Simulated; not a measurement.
Run report: GaF (charge +1), single-point calculation

The run: single-point calculation of GaF, charge +1, multiplicity 2. Method and program: B2PLYP/def2-TZVPPD, UKS.

The geometry is that of the parent species in another charge or spin state. The geometry comes from this level: PBE0-D4/def2-TZVP.

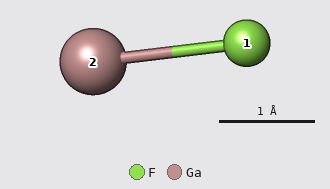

*The input geometry (ball-and-stick view, seen at a tilt; atoms are numbered from 1 in the order of the input). Sticks mark near contacts.*

Bond lengths as drawn: F–Ga 1.79 Å.

## Input file
```yaml
crystal:
  periodic: [false, false, false]
  atoms:
    - symbol: F
      position_ang: [0.000000, -0.000000, 0.006300]
    - symbol: Ga
      position_ang: [-0.000000, 0.000000, 1.792850]
basis:
  gaussian: {orbitals: def2-TZVPPD.json}
total_charge: 1
magnetization: {spin_polarized: true, initial_magnetization: 1}
hamiltonian: {xc: {name: B2PLYP}}
correlation: {frozen_orbitals: {F: 1, Ga: 9}}
accuracy: high
output: {orbitals: {seedname: orbitals}}
```

Machine: 1 thread of Arm Neoverse V2, 24 GiB of memory available, shared host.

Launched with:
```bash
dft run in.yaml --threads 1 --pin off --max-ram 3480MiB --events-out events.jsonl --progress --plain --runs-dir runs
```

## Log
```
Functional definition: B2PLYP
  name "B2PLYP"
  parameter a = 0.53
  parameter c = 0.27
  exchange = (1 - a)*b88_x + a*exact_x
  correlation = (1 - c)*lyp_c + c*(mp2_os + mp2_ss)
1230 factors; integrals over basis functions are off by at most 4.6e-9 eV
mean field evaluation 1: about -55056.4627 eV, gradient 7.1e1 eV
mean field evaluation 2: about -55056.4910 eV, gradient 7.1e1 eV
mean field evaluation 4: about -55070.4712 eV, gradient 1.5e1 eV
mean field evaluation 8: about -55072.0916 eV, gradient 5.7e-1 eV
mean field evaluation 16: about -55072.1076 eV, gradient 1.8e-4 eV
mean field evaluation 32: about -55027.1157 eV, gradient 2.9e1 eV
mean field evaluation 64: about -55072.1005 eV, gradient 4.5e-1 eV
mean field -55072.10758265 eV, -2023.8626244473 hartree, gradient 1.7e-8 eV, S^2 0.760405; 2 other end points of the search recorded, 0 dependent functions left out
10 core orbitals not correlated: weight in the atoms' cores, before any rotation towards them, 1.000 or more for the frozen orbitals, at most 0.000 for the correlated occupied ones
reference -55072.10760285 eV, -2023.8626251895 hartree; 10, 9 occupied and 74, 75 virtual orbitals, 1230 factors
second order -14.13700533 eV of doubles, -0.00000000 eV of singles
Total energy: -55075.92459429 eV, -2024.0028970376 hartree
```

## Results in brief

- outcome: converged
- total energy: −2024.002897 hartree
- SCF energy: −2023.862625 hartree
- basis functions: 94
- ⟨S²⟩: 0.760
- SCF solution under orbital rotations: stable
- HOMO (either spin): −17.84 eV
- LUMO (either spin): −11.70 eV
- wall time: 10 s
- peak memory: 0.38 GiB
